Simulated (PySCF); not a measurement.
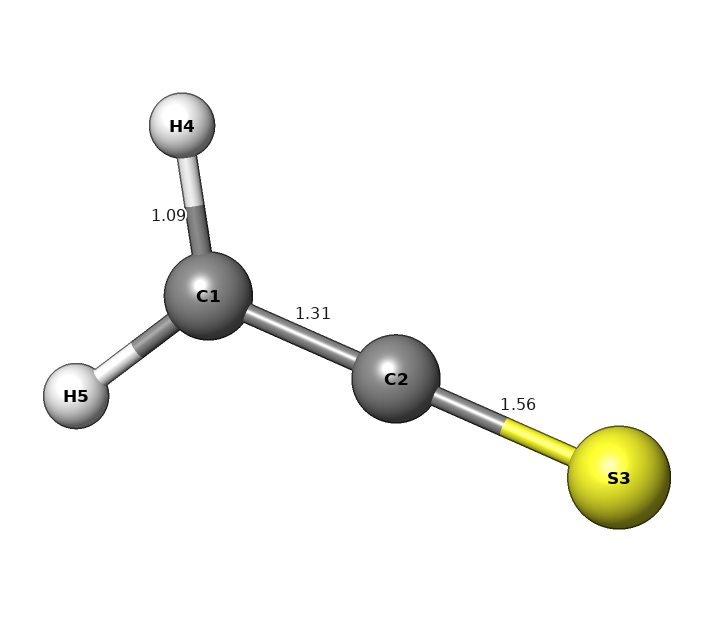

The numbers beside the sticks are distances in Å. Sticks don't show bond order. Computed geometry: PBE0-D3(BJ)/def2-SVP optimisation. No frequency run is at hand to confirm it as a minimum.

Question: Which of the marked bonds are single, double, triple or aromatic?

Answer: C1–C2 double; C1–H4 single; C2–S3 double.

Question: Write the SMILES.

Answer: C=C=S

The PBE0-D3(BJ)/def2-SVP geometry optimisation behind this (5 atoms in its input) took 5.5 s on one thread (processor not recorded).
